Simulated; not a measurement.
Input

```
crystal:
  lattice:
    - [3.3457618017, 0.0, 0.0]
    - [0.0, 3.3457618017, 0.0]
    - [0.0, 0.0, 4.4187476115]
  atoms:
    - { symbol: La, position: [0.0, 0.0, 0.0] }
    - { symbol: Ag, position: [0.5, 0.5, 0.5] }
basis:
  ecutwfc: 420
kpoints:
  mp_grid: { grid: [14, 14, 14] }
hamiltonian:
  xc: pbe
scf:
  occupations: { method: gaussian, width: 0.15 }
output:
  forces: true
  stress: true
  eigenvalues: true
  write_density: true
  write_potential: true
  elf: true
  volumetric_format: npy
```

Launched as:

```sh
dft run input.yaml --threads 2 --pin off --max-ram 5120MiB --backend cpu --events-out ev --progress --plain --runs-dir out
```

Below, planes, directions and counts refer to the conventional cell (a = 3.35 Å, b = 3.35 Å, c = 4.42 Å, α = 90.00°, β = 90.00°, γ = 90.00°).

Space group P4/mmm; a generated structure, not necessarily the stable one; built by placing these elements on a known structure type; computed pressure about 6 GPa in this cell.

Level of theory: DFT PBE, scalar-relativistic, plane waves, PAW.

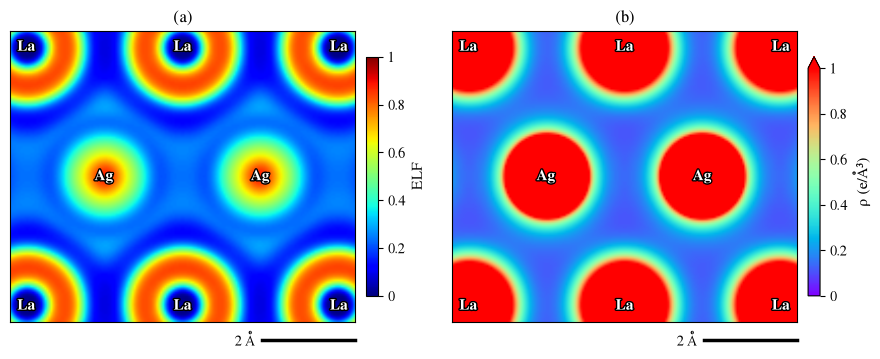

LaAg. (a) ELF; (b) valence pseudo-density on the (011̄) plane of the conventional cell.

Describe what can be read from this map.

Answer.
- The section cuts through La and Ag sites.
- La–Ag (3.24 Å): the density is about 0.16 e/Å³ at the midpoint; the ELF is about 0.15 at the midpoint (no shared electron pair shows on this line).
- La–La (3.35 Å): ρ at the midpoint is about 0.14 e/Å³; the ELF is about 0.10 at the midpoint (no shared electron pair shows on this line).
- Ag–Ag (3.35 Å): ρ is about 0.14 e/Å³ halfway; the ELF is about 0.25 at the midpoint (no shared electron pair shows on this line).
- Between the atoms the lowest density in this plane is 0.11 e/Å³.
- The features right at La and Ag lie inside the PAW spheres, where the map follows smoothed inner orbitals and isn't to be read closely.

Metal or insulator at this level of theory?

Answer. It is metallic or semimetallic at this level of theory: no gap opens.

Time and hardware: the PBE single point behind this (2 atoms in its input) took 10 s of wall time on 2 threads of Arm Neoverse V1, with a peak memory of 0.5 GiB. The host was shared with other jobs. The program was a development build.
